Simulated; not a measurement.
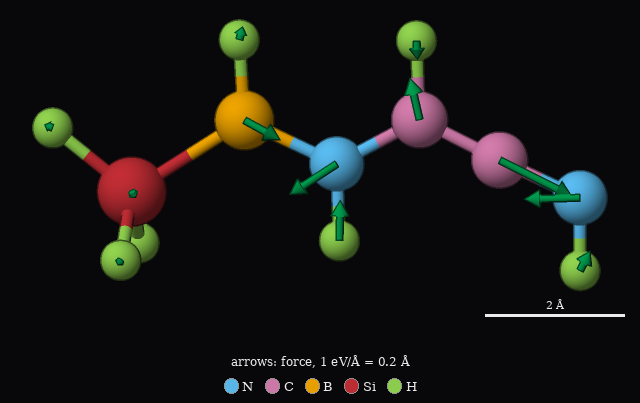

Starting geometry of C$_{2}$H$_{7}$BN$_{2}$Si (coarse preliminary run) with the computed forces as green arrows. Style: ball-and-stick. Shown face on.

The start comes from a force field.

Method: RKS PBE-D4/def2-SVP. Settings: force threshold 0.03 eV/Å; at most 200 steps.

**Is this structure relaxed? If not, where do the atoms go?**

It isn't relaxed: the largest force vector, on a C atom, is 5.94 eV/Å. The final displacements have little in common with the starting forces (cosine between the two patterns 0.11). The largest move after the best rigid fit is that of an H atom, 1.05 Å. By element the largest moves are H 1.05 Å, N 0.63 Å, B 0.30 Å, C 0.24 Å, Si 0.03 Å. Among the contacts that change: H–N 1.120 → 1.025 Å, B–N 1.486 → 1.407 Å, B–Si 1.956 → 2.017 Å, C–H 1.154 → 1.101 Å. Among the angles between lasting bonds that change: N–C–C 178.3° → 171.5°, H–Si–H 110.2° → 106.5°, Si–B–H 119.5° → 123.1°. Among other motions, groups turn about B–Si by about 60°. The energy falls by 44.4 kcal/mol in 24 accepted moves (25 points after the start). Largest force component: 5.1 eV/Å at the start, 0.018 eV/Å at the end. The line search rejected the trial step at point 16 of the run, counted from 0.

Run time: the run behind this (13 atoms in its input) took 39 s of wall time on 4 threads of Arm Neoverse V1. The command was `dft run in.yaml --threads 4 --pin off --events-out ev --progress --plain --max-ram 10444MiB`. The host was shared with other jobs. The program was a development build.
